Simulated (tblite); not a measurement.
**Run report: B2SiNH5, energy and gradient calculation**

- system: B2SiNH5
- method: GFN2-xTB, R-SCC (tblite 0.8.0)

The geometry comes from this level: GFN2-xTB.

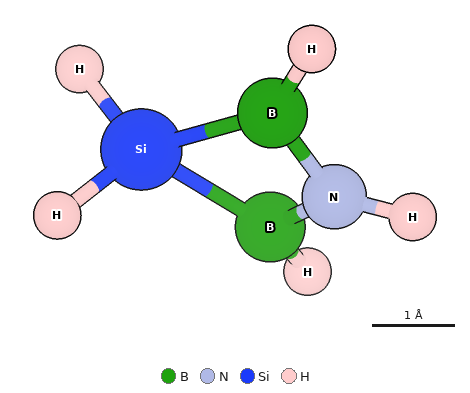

Fig. 1: The input geometry (ball-and-stick view, seen at a tilt).

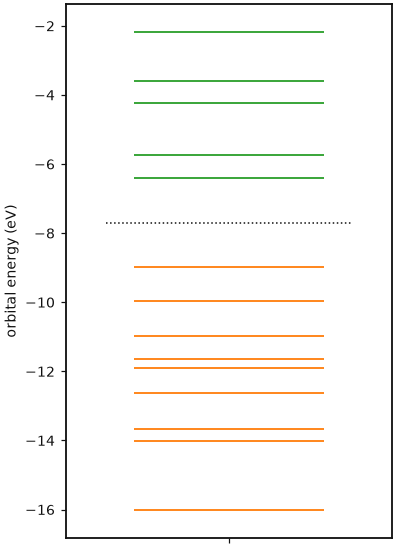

Fig. 2: Orbital energies near the frontier; the dotted line parts filled from empty levels, and levels within 0.02 eV of each other stand side by side. Highest filled −8.97 eV, lowest empty −6.41 eV, 2.56 eV apart.

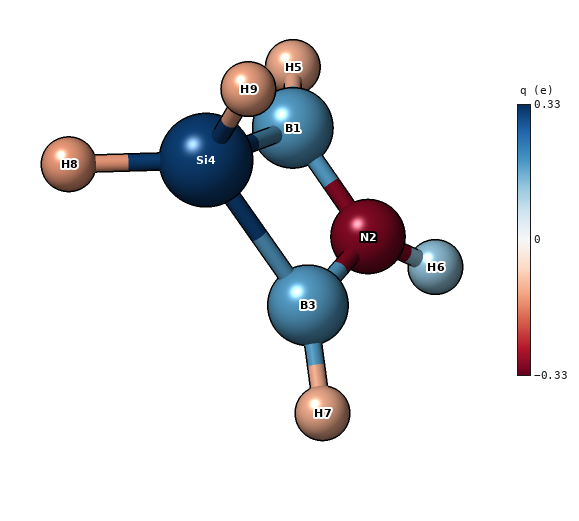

Fig. 3: Mulliken charges, as the colour of each atom (ball-and-stick view, seen at a tilt; atoms are numbered from 1 in the order of the input). By element: B +0.18, N −0.30, Si +0.31 and H −0.14 to +0.13 e.

The input that produced these results follows, with the program's output.

The input (job.py):
```python
import json
import numpy as np
from tblite.interface import Calculator

symbols = ["B", "N", "B", "Si", "H", "H", "H", "H", "H"]
numbers = np.array([5, 7, 5, 14, 1, 1, 1, 1, 1])
positions = np.array([
    [-0.814080, 0.681950, -0.489850],
    [0.529030, 1.063100, -0.229930],
    [1.146220, -0.148320, 0.180350],
    [-0.593570, -1.047060, 0.436380],
    [-1.518680, 1.314410, -1.182560],
    [0.984440, 1.932100, -0.486140],
    [2.307000, -0.305840, 0.127090],
    [-0.935690, -2.347690, -0.172390],
    [-1.104660, -1.142640, 1.817060],
]) / 0.529177210903  # angstrom to bohr

calc = Calculator("GFN2-xTB", numbers, positions, charge=0, uhf=0)
calc.set("accuracy", 0.1)
res = calc.singlepoint()

print(f"Energy: {res.get('energy'):.8f} Eh")
eps = np.atleast_2d(res.get("orbital-energies")) * 27.211386
occ = np.atleast_2d(res.get("orbital-occupations"))
filled = occ.sum(axis=0) if eps.shape[0] == 1 else occ[0]
homo = np.nonzero(filled > 0.5)[0].max()
print(f"HOMO {eps[0, homo]:.4f} eV")
if homo + 1 < eps.shape[1]:
    print(f"LUMO {eps[0, homo + 1]:.4f} eV, gap {eps[0, homo + 1] - eps[0, homo]:.4f} eV")
mu = res.get("dipole") * 2.541746
print(f"|mu|: {np.linalg.norm(mu):.4f} D, components " + " ".join(f"{c:.4f}" for c in mu))
q = res.get("charges")
g = res.get("gradient")
print("atom     charge      dE/dx        dE/dy        dE/dz   (Eh/bohr)")
for i, s in enumerate(symbols):
    print(f"{s:<2}{i + 1:<3} {q[i]:9.4f} {g[i, 0]:12.7f} {g[i, 1]:12.7f} {g[i, 2]:12.7f}")
print(f"gradient norm {np.linalg.norm(g):.6f} Eh/bohr")
out = {k: np.asarray(res.get(k)).tolist() for k in ("energy", "gradient", "charges", "dipole", "orbital-energies", "orbital-occupations")}
out.update(symbols=symbols, positions=(positions * 0.529177210903).tolist())
json.dump(out, open("results.json", "w"))
```

Command:
```bash
python job.py
```

Log:
```
------------------------------------------------------------
  cycle        total energy    energy error   density error
------------------------------------------------------------
      1     -9.546680754162  -9.6549496E+00   3.7302689E-01
      2     -9.642451533276  -9.5770779E-02   2.0853110E-01
      3     -9.649649784381  -7.1982511E-03   7.9370095E-02
      4     -9.651997939231  -2.3481548E-03   3.0481930E-02
      5     -9.643882788199   8.1151510E-03   3.7864925E-02
      6     -9.652675780677  -8.7929925E-03   1.0236713E-02
      7     -9.651232515908   1.4432648E-03   1.8883604E-02
      8     -9.653105495049  -1.8729791E-03   2.5922036E-03
      9     -9.653125972200  -2.0477151E-05   9.9755719E-04
     10     -9.653129856424  -3.8842245E-06   2.0864066E-04
     11     -9.653129862161  -5.7365028E-09   1.4123908E-04
     12     -9.653129935236  -7.3074732E-08   3.2834107E-05
     13     -9.653129935337  -1.0136780E-10   2.2270524E-05
     14     -9.653129938595  -3.2576359E-09   5.8872621E-06
     15     -9.653129938813  -2.1831603E-10   8.0503829E-07
------------------------------------------------------------

 total:                                   0.008 sec
Energy: -9.65312994 Eh
HOMO -8.9742 eV
LUMO -6.4125 eV, gap 2.5617 eV
|mu|: 2.5286 D, components 1.1815 2.0146 -0.9693
atom     charge      dE/dx        dE/dy        dE/dz   (Eh/bohr)
B 1      0.1818   -0.0002180   -0.0002024    0.0001076
N 2     -0.3018   -0.0000903   -0.0002093    0.0000600
B 3      0.1817    0.0003690   -0.0002264    0.0000784
Si4      0.3116   -0.0001199    0.0000921   -0.0002015
H 5     -0.1184    0.0000907    0.0000227   -0.0001089
H 6      0.1293    0.0001519    0.0004035   -0.0000055
H 7     -0.1183   -0.0001926    0.0000877   -0.0000928
H 8     -0.1376    0.0000076    0.0000496    0.0001084
H 9     -0.1284    0.0000017   -0.0000174    0.0000543
gradient norm 0.000831 Eh/bohr
```

Key numbers:

```csv
quantity,value
outcome,converged
total energy,−9.653130 hartree
basis functions,26
largest force,0.023 eV/Å
HOMO,−8.97 eV
LUMO,−6.41 eV
dipole moment,2.53 D
hardware,"1 thread of Intel Xeon @ 2.70GHz, 189 GiB of memory available, shared host"
peak memory,0.068 GiB
```

Time and hardware: the tblite run behind this (9 atoms in its input) took 0.21 s (wall time) on one thread of Intel Xeon at 2.7 GHz. The machine was shared with other jobs.
